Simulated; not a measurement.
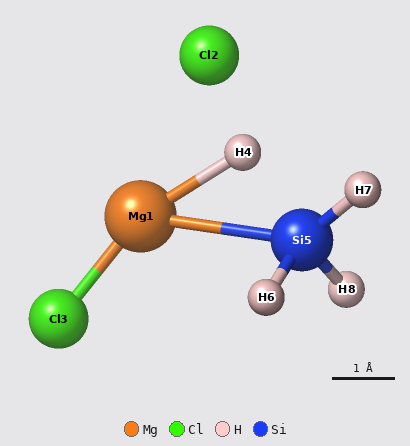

The structure as given in the input (ball-and-stick view, seen at a tilt; atoms are numbered from 1 in the order of the input). Sticks mark near contacts.

## Geometry relaxation, with input and output: MgSiH₄Cl₂

- system: MgSiH₄Cl₂
- method: RKS revPBE-D4/def2-SVP

The input holds or restrains some coordinates. It belongs to a series of runs on one base structure; here: pulled along the bonds that form and break, towards end B. Figures and captions count atoms from 1; the log counts them from 0 in places.

## The input
```yaml
crystal:
  periodic: [false, false, false]
  atoms:
    - { symbol: Mg, position_ang: [-1.0423, -0.3982, -1.4225] }
    - { symbol: Cl, position_ang: [1.5931, -1.3199, -1.9374] }
    - { symbol: Cl, position_ang: [-3.0966, 0.1486, -1.6203] }
    - { symbol: H, position_ang: [0.8083, -0.5019, -0.5922] }
    - { symbol: Si, position_ang: [0.4154, 0.357, 1.0245] }
    - { symbol: H, position_ang: [-0.2938, 1.6512, 1.0976] }
    - { symbol: H, position_ang: [1.8015, 0.6097, 1.4268] }
    - { symbol: H, position_ang: [-0.1856, -0.5464, 2.0234] }
basis:
  gaussian: { orbitals: def2-SVP }
hamiltonian:
  xc: revpbe
  dispersion: d4
relax:
  f_tol: 0.15
  max_steps: 25
  restrain:
    - { distance: [0, 4], at: 2.52, k: 30.0 }
    - { distance: [3, 1], at: 1.33, k: 30.0 }
    - { distance: [0, 1], at: 3.73, k: 30.0 }
    - { distance: [3, 4], at: 2.72, k: 30.0 }
```

Machine: 2 threads of Intel Xeon (Granite Rapids), 16 GiB of memory available, shared host.

Run as:
```bash
dft run input.yaml --threads 2 --pin off --max-ram 3072MiB --backend cpu --events-out ev --progress --plain --runs-dir out
```

## What the program printed
```
The last accepted step is kept in [file] (removed where the run ends without a failure and the disk answers)
Engine: dft, x86_64-unknown-linux-gnu
Functional definition: revPBE
  parameter kappa = 1.245
  parameter beta = 0.06672455060314922
  exchange = pbe_x(kappa = kappa, mu = beta*pi^2/3)
  correlation = pbe_c(beta = beta)
997 factors; their error is unknown
mean field evaluation 1: about -38412.2849 eV, gradient 2.5e1 eV
mean field evaluation 2: about -38407.8981 eV, gradient 4.5e1 eV
mean field evaluation 4: about -38414.5315 eV, gradient 3.7e0 eV
mean field evaluation 8: about -38414.5810 eV, gradient 5.4e-2 eV
mean field evaluation 16: about -38414.5062 eV, gradient 1.5e-5 eV
mean field -38414.50624986 eV, -1411.7070663949 hartree, gradient 1.5e-5 eV, S^2 0.000000; 0 other end points of the search recorded, 0 dependent functions left out
the calculation of the forces begins
reference -38414.50630677 eV, -1411.7070684863 hartree; 32, 32 occupied and 60, 60 virtual orbitals, 997 factors
relax step   1: F+E_penalty+E_count = -38414.93957815 eV  Δ(F+E_penalty+E_count) = +0.000e0 eV  max|allowed force component| = 2.539e0 eV/Å  E_restraint = 28.17842687 eV  max|allowed force component, restraints' pulls added| = 3.096e1 eV/Å  Δτ_max = 0.0000 Å  (26 SCF iters, accepted)
  distance Mg 0 - Si 4 = 2.9467 Å
  distance H 3 - Cl 1 = 1.7591 Å
  distance Mg 0 - Cl 1 = 2.8390 Å
  distance H 3 - Si 4 = 1.8724 Å
these checks for a lower state are left out or cut short: starts, cluster_reference, orbital_swaps, neighbouring_geometries, increment
997 factors; their error is unknown
mean field -38414.02849952 eV, -1411.6895093938 hartree, gradient 1.7e-5 eV, S^2 0.000000; 0 other end points of the search recorded, 0 dependent functions left out
[... from here on the field's lines of each further geometry are left out, up to the last ...]
relax step   2: F+E_penalty+E_count = -38414.45740486 eV  Δ(F+E_penalty+E_count) = +4.822e-1 eV  max|allowed force component| = 3.150e0 eV/Å  E_restraint = 15.26633949 eV  max|allowed force component, restraints' pulls added| = 2.146e1 eV/Å  Δτ_max = 0.1949 Å  (31 SCF iters, accepted)
relax step   3: F+E_penalty+E_count = -38414.31534444 eV  Δ(F+E_penalty+E_count) = +1.421e-1 eV  max|allowed force component| = 3.219e0 eV/Å  E_restraint = 6.53511733 eV  max|allowed force component, restraints' pulls added| = 1.279e1 eV/Å  Δτ_max = 0.1948 Å  (31 SCF iters, accepted)
relax step   4: F+E_penalty+E_count = -38414.48993139 eV  Δ(F+E_penalty+E_count) = -1.746e-1 eV  max|allowed force component| = 2.296e0 eV/Å  E_restraint = 1.45133607 eV  max|allowed force component, restraints' pulls added| = 5.452e0 eV/Å  Δτ_max = 0.1947 Å  (31 SCF iters, accepted)
relax step   5: F+E_penalty+E_count = -38414.82864588 eV  Δ(F+E_penalty+E_count) = -3.387e-1 eV  max|allowed force component| = 1.395e0 eV/Å  E_restraint = 0.00928778 eV  max|allowed force component, restraints' pulls added| = 1.197e0 eV/Å  Δτ_max = 0.1945 Å  (27 SCF iters, accepted)
relax step   6: F+E_penalty+E_count = -38414.97284111 eV  Δ(F+E_penalty+E_count) = -1.442e-1 eV  max|allowed force component| = 1.180e0 eV/Å  E_restraint = 0.00260231 eV  max|allowed force component, restraints' pulls added| = 1.057e0 eV/Å  Δτ_max = 0.2000 Å  (26 SCF iters, accepted)
relax step   7: F+E_penalty+E_count = -38415.05172388 eV  Δ(F+E_penalty+E_count) = -7.888e-2 eV  max|allowed force component| = 1.033e0 eV/Å  E_restraint = 0.00261938 eV  max|allowed force component, restraints' pulls added| = 8.608e-1 eV/Å  Δτ_max = 0.1997 Å  (25 SCF iters, accepted)
relax step   8: F+E_penalty+E_count = -38415.12774991 eV  Δ(F+E_penalty+E_count) = -7.603e-2 eV  max|allowed force component| = 1.007e0 eV/Å  E_restraint = 0.01650022 eV  max|allowed force component, restraints' pulls added| = 1.543e0 eV/Å  Δτ_max = 0.1977 Å  (31 SCF iters, accepted)
relax step   9: F+E_penalty+E_count = -38415.20798078 eV  Δ(F+E_penalty+E_count) = -8.023e-2 eV  max|allowed force component| = 3.285e-1 eV/Å  E_restraint = 0.01125734 eV  max|allowed force component, restraints' pulls added| = 5.708e-1 eV/Å  Δτ_max = 0.1958 Å  (26 SCF iters, accepted)
relax step  10: F+E_penalty+E_count = -38415.22303506 eV  Δ(F+E_penalty+E_count) = -1.505e-2 eV  max|allowed force component| = 8.980e-1 eV/Å  E_restraint = 0.01418188 eV  max|allowed force component, restraints' pulls added| = 1.352e0 eV/Å  Δτ_max = 0.1935 Å  (25 SCF iters, accepted)
relax step  11: F+E_penalty+E_count = -38415.23890007 eV  Δ(F+E_penalty+E_count) = -1.587e-2 eV  max|allowed force component| = 3.511e-1 eV/Å  E_restraint = 0.00436354 eV  max|allowed force component, restraints' pulls added| = 2.100e-1 eV/Å  Δτ_max = 0.1751 Å  (26 SCF iters, accepted)
the calculation of the forces begins
reference -38414.85642806 eV, -1411.7199352065 hartree; 32, 32 occupied and 60, 60 virtual orbitals, 997 factors
relax step  12: F+E_penalty+E_count = -38415.24109635 eV  Δ(F+E_penalty+E_count) = -2.196e-3 eV  max|allowed force component| = 3.418e-1 eV/Å  E_restraint = 0.00359893 eV  max|allowed force component, restraints' pulls added| = 1.079e-1 eV/Å  Δτ_max = 0.1940 Å  (26 SCF iters, accepted)
```

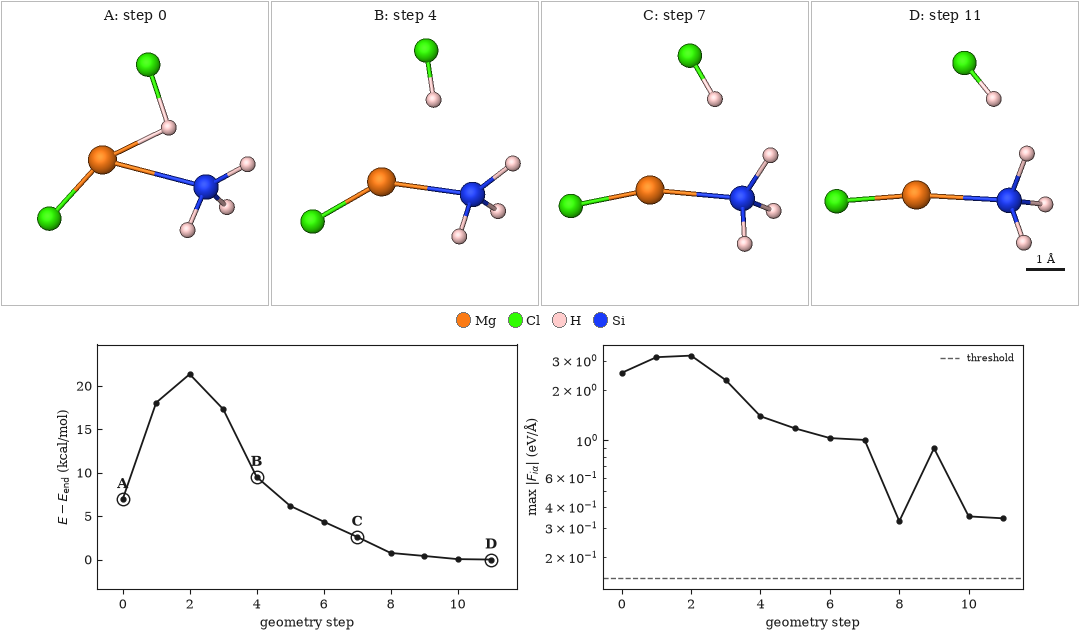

Frames of the restrained relaxation (ball-and-stick view, seen at a tilt) above the curves, on which the letters mark them (the first geometry is step 0 here and step 1 in the log).

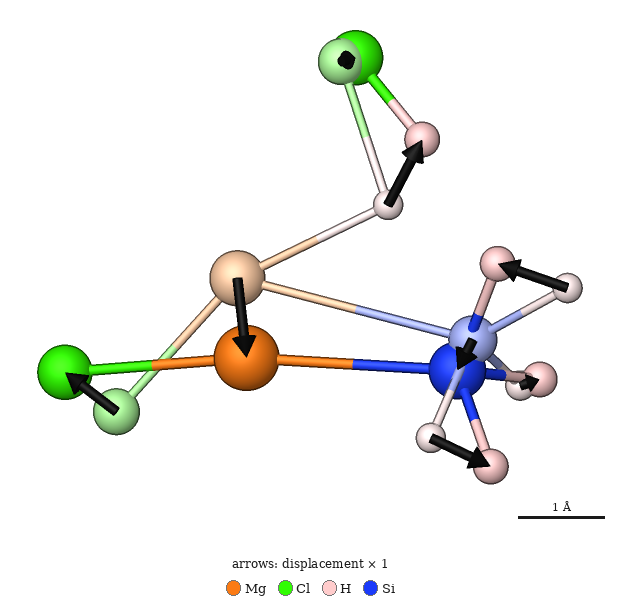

Start (faint) and end (solid) with the displacements as black arrows, at true length (ball-and-stick view, seen at a tilt). The two geometries are laid on each other by the best rigid fit. The energy falls by 6.95 kcal/mol in 11 geometry steps. The largest force component goes from 2.5 to 0.34 eV/Å. Mg1 moves most after the best rigid fit: 0.94 Å. Largest moves by element: Mg 0.94 Å, H 0.89 Å, Cl 0.77 Å, Si 0.41 Å. Distances before and after: Mg1–H4 2.031 → 3.329 Å, Cl2–H4 1.759 → 1.322 Å, Mg1–Si5 2.947 → 2.532 Å, Mg1–Cl3 2.135 → 2.224 Å. New bonds form: Cl2–H4 (1.76 → 1.32 Å). Among the angles that change: Cl3–Mg1–Si5 119.2° → 171.6°, Mg1–Si5–H7 137.7° → 111.6°, Mg1–Si5–H6 91.6° → 116.1°. (Atoms are counted from 1 in the order of the input.)

```
  distance Mg 0 - Si 4 = 2.5317 Å
  distance H 3 - Cl 1 = 1.3220 Å
  distance Mg 0 - Cl 1 = 3.7240 Å
  distance H 3 - Si 4 = 2.7217 Å
997 factors; their error is unknown
mean field -38414.85637178 eV, -1411.7199331381 hartree, gradient 8.3e-6 eV, S^2 0.000000; 1 other end points of the search recorded, 0 dependent functions left out
the calculation of the forces begins
reference -38414.85642806 eV, -1411.7199352065 hartree; 32, 32 occupied and 60, 60 virtual orbitals, 997 factors
Total energy: -38415.24115263 eV, -1411.7340735736 hartree
Atom 0 at    -1.564616     0.153978    -0.831753 Å, force    -0.092364    -0.181425    -0.219527 eV/Å
Atom 1 at     1.616447    -1.517081    -1.809960 Å, force    -0.186040     0.285983     0.304908 eV/Å
Atom 2 at    -3.219095    -0.120419    -2.291784 Å, force    -0.013593     0.014878    -0.054101 eV/Å
Atom 3 at     1.647335    -0.716366    -0.758499 Å, force     0.073448    -0.194073    -0.239188 eV/Å
Atom 4 at     0.051088     0.486688     1.088773 Å, force     0.302038     0.133123     0.341836 eV/Å
Atom 5 at    -0.062145     1.794998     1.832016 Å, force    -0.055151     0.074952    -0.012383 eV/Å
Atom 6 at     1.498058     0.494787     0.610027 Å, force     0.022727    -0.048164    -0.075348 eV/Å
Atom 7 at     0.032927    -0.576484     2.161079 Å, force    -0.051065    -0.085273    -0.046196 eV/Å
Dipole moment:     0.253080     0.183166     0.325146 e Å
```

## Trajectory as extended XYZ (Å, eV, eV/Å), 12 frames, from step=1 to step=12
```
8
Properties=species:S:1:pos:R:3:forces:R:3 step=1 energy=-38414.93958
Mg   -1.0423   -0.3982   -1.4225    2.5391  -0.5927   0.1446
Cl    1.5931   -1.3199   -1.9374   -1.3049   0.2809  -0.0689
Cl   -3.0966    0.1486   -1.6203   -1.0836   0.2202  -0.1967
H     0.8083   -0.5019   -0.5922   -0.1049   0.4791   0.8377
Si    0.4154    0.3570    1.0245   -0.1263  -0.5276  -0.9911
H    -0.2938    1.6512    1.0976   -0.3452   0.4888  -0.0975
H     1.8015    0.6097    1.4268    0.7192   0.0574   0.0425
H    -0.1856   -0.5464    2.0234   -0.2934  -0.4060   0.3294
8
Properties=species:S:1:pos:R:3:forces:R:3 step=2 energy=-38414.45741
Mg   -1.1194   -0.3292   -1.3157    3.1503  -0.5611   0.6814
Cl    1.7075   -1.3420   -1.9200   -1.2415   0.5254   0.4980
Cl   -3.1154    0.1536   -1.6216   -2.1720   0.4271  -0.4916
H     0.8654   -0.5920   -0.7553    0.5205  -0.0584   0.0560
Si    0.3554    0.3888    1.0598    0.9415  -1.0457  -1.3808
H    -0.3017    1.6631    1.0980   -0.7590   1.2825   0.1779
H     1.7991    0.6093    1.4253    0.0426  -0.0559  -0.2119
H    -0.1907   -0.5515    2.0293   -0.4824  -0.5138   0.6710
8
Properties=species:S:1:pos:R:3:forces:R:3 step=3 energy=-38414.31534
Mg   -1.1821   -0.2560   -1.1905    3.2190  -0.4557   1.0086
Cl    1.8084   -1.3669   -1.9159   -1.1543   0.6190   0.7459
Cl   -3.1463    0.1592   -1.6298   -2.6413   0.4533  -0.7647
H     0.9535   -0.6830   -0.9033    0.9074  -0.4016  -0.4394
Si    0.2876    0.4128    1.0779    1.9331  -1.4545  -1.3796
H    -0.3140    1.6842    1.1027   -1.0380   1.8846   0.3923
H     1.7909    0.6072    1.4196   -0.6368  -0.1316  -0.4221
H    -0.1979   -0.5574    2.0392   -0.5892  -0.5136   0.8591
8
Properties=species:S:1:pos:R:3:forces:R:3 step=4 energy=-38414.48993
Mg   -1.2330   -0.1753   -1.0409    2.2006  -0.2897   0.7198
Cl    1.9168   -1.4017   -1.9290   -0.7847   0.3961   0.4585
Cl   -3.2011    0.1669   -1.6494   -1.9822   0.2524  -0.7609
H     1.0633   -0.7725   -1.0368    0.7459  -0.2967  -0.2750
Si    0.2299    0.4227    1.0766    2.2964  -1.2917  -0.9409
H    -0.3339    1.7210    1.1160   -0.9287   1.7126   0.5359
H     1.7685    0.6030    1.4060   -0.9846  -0.1631  -0.5413
H    -0.2104   -0.5640    2.0574   -0.5628  -0.3200   0.8038
8
Properties=species:S:1:pos:R:3:forces:R:3 step=5 energy=-38414.82865
Mg   -1.2762   -0.1012   -0.9141    0.6114  -0.1456  -0.0305
Cl    2.0049   -1.4546   -1.9904   -0.2483   0.0579   0.0102
Cl   -3.2773    0.1612   -1.7079   -0.6742   0.0109  -0.3891
H     1.2281   -0.8451   -1.1104    0.1821   0.0247   0.1248
Si    0.2071    0.4213    1.0689    1.3951  -0.5023  -0.1678
H    -0.3608    1.7668    1.2179   -0.3993   0.7287   0.4254
H     1.7282    0.5833    1.3197   -0.6102  -0.1383  -0.3792
H    -0.2540   -0.5316    2.1162   -0.2566  -0.0359   0.4063
8
Properties=species:S:1:pos:R:3:forces:R:3 step=6 energy=-38414.97284
Mg   -1.3071   -0.0628   -0.9160    0.3241  -0.0795  -0.0822
Cl    1.9586   -1.4833   -1.9978   -0.3515   0.1748   0.1941
Cl   -3.2856    0.1059   -1.8291   -0.4365  -0.0365  -0.3284
H     1.2979   -0.8434   -1.0438    0.2493  -0.0807  -0.0801
Si    0.1709    0.4484    1.0713    1.1799  -0.2007  -0.0100
H    -0.3368    1.8025    1.4132   -0.1826   0.4054   0.2555
H     1.7186    0.5512    1.1586   -0.6519  -0.0917  -0.2327
H    -0.2165   -0.5184    2.1434   -0.1309  -0.0912   0.2837
8
Properties=species:S:1:pos:R:3:forces:R:3 step=7 energy=-38415.05172
Mg   -1.3487    0.0047   -0.8723    0.0601  -0.0914  -0.2154
Cl    1.8615   -1.4956   -2.0191   -0.3868   0.2615   0.3256
Cl   -3.2468    0.0098   -1.9998   -0.1533  -0.0420  -0.1821
H     1.2941   -0.8315   -1.0191    0.2915  -0.1666  -0.2164
Si    0.1733    0.4629    1.0979    1.0332  -0.0019   0.0901
H    -0.2951    1.8174    1.5349   -0.0756   0.2265   0.1695
H     1.7279    0.5471    1.0962   -0.6887  -0.0815  -0.1809
H    -0.1662   -0.5146    2.1812   -0.0804  -0.1047   0.2095
8
Properties=species:S:1:pos:R:3:forces:R:3 step=8 energy=-38415.12775
Mg   -1.4256    0.0638   -0.8322   -0.1438  -0.1476  -0.3581
Cl    1.7321   -1.4991   -2.0341   -0.4374   0.6786   1.0074
Cl   -3.2255   -0.0649   -2.1495    0.0946  -0.0092   0.0090
H     1.4557   -0.7929   -0.9119    0.3264  -0.5744  -0.9086
Si    0.1424    0.4744    1.1205    0.6370   0.1280   0.1121
H    -0.2333    1.8368    1.6579    0.0822   0.0297   0.0598
H     1.6847    0.4968    0.9275   -0.5880  -0.0421  -0.0097
H    -0.1306   -0.5148    2.2216    0.0291  -0.0630   0.0881
8
Properties=species:S:1:pos:R:3:forces:R:3 step=9 energy=-38415.20798
Mg   -1.4831    0.0695   -0.8267   -0.1274  -0.1260  -0.2771
Cl    1.7219   -1.4496   -1.9467   -0.2187   0.0892   0.0722
Cl   -3.2327   -0.0721   -2.1969    0.0203  -0.0163  -0.0457
H     1.5372   -0.7641   -0.8474    0.1326  -0.0052   0.0012
Si    0.1016    0.4674    1.1094    0.3285   0.1371   0.2326
H    -0.1486    1.8383    1.7033    0.0827  -0.0184  -0.0145
H     1.5988    0.4263    0.7663   -0.2598  -0.0170   0.0391
H    -0.0950   -0.5156    2.2386    0.0418  -0.0436  -0.0077
8
Properties=species:S:1:pos:R:3:forces:R:3 step=10 energy=-38415.22304
Mg   -1.5809    0.0764   -0.7962   -0.1115  -0.1242  -0.3790
Cl    1.6398   -1.4292   -1.9046   -0.1349   0.5894   0.8980
Cl   -3.2498   -0.0925   -2.2728    0.0725  -0.0067   0.0484
H     1.7030   -0.7191   -0.7583   -0.0017  -0.5031  -0.8273
Si    0.0643    0.4689    1.0876    0.2896   0.2466   0.4839
H    -0.0602    1.8476    1.7328    0.0256  -0.2045  -0.0951
H     1.5428    0.3826    0.6946   -0.1239  -0.0207  -0.0808
H    -0.0589   -0.5346    2.2168   -0.0158   0.0233  -0.0482
8
Properties=species:S:1:pos:R:3:forces:R:3 step=11 energy=-38415.23890
Mg   -1.6320    0.0975   -0.7722   -0.0836  -0.1131  -0.3511
Cl    1.6302   -1.3801   -1.8021   -0.1246   0.0872   0.0928
Cl   -3.2451   -0.1141   -2.2994    0.0289  -0.0017   0.0306
H     1.7578   -0.6671   -0.6979   -0.0260  -0.1090  -0.1583
Si    0.0422    0.4703    1.0904    0.2980   0.1313   0.2468
H     0.0304    1.8442    1.7385    0.0120  -0.1402  -0.0162
H     1.4726    0.3119    0.5507   -0.1322   0.0980   0.1477
H    -0.0561   -0.5624    2.1920    0.0275   0.0475   0.0078
8
Properties=species:S:1:pos:R:3:forces:R:3 step=12 energy=-38415.24110
Mg   -1.5646    0.1540   -0.8318   -0.0924  -0.1814  -0.2195
Cl    1.6164   -1.5171   -1.8100   -0.1860   0.2860   0.3049
Cl   -3.2191   -0.1204   -2.2918   -0.0136   0.0149  -0.0541
H     1.6473   -0.7164   -0.7585    0.0734  -0.1941  -0.2392
Si    0.0511    0.4867    1.0888    0.3020   0.1331   0.3418
H    -0.0621    1.7950    1.8320   -0.0552   0.0750  -0.0124
H     1.4981    0.4948    0.6100    0.0227  -0.0482  -0.0753
H     0.0329   -0.5765    2.1611   -0.0511  -0.0853  -0.0462
```

## Summary

```csv
quantity,value
outcome,converged under the restraints of the input
total energy,−38415.2412 eV
mean-field energy,−38414.8564 eV
"largest force (length of the vector) at the end, held atoms and coordinates included",0.475 eV/Å
wall time,10 s (CPU time 20 s)
peak memory,0.16 GiB
```
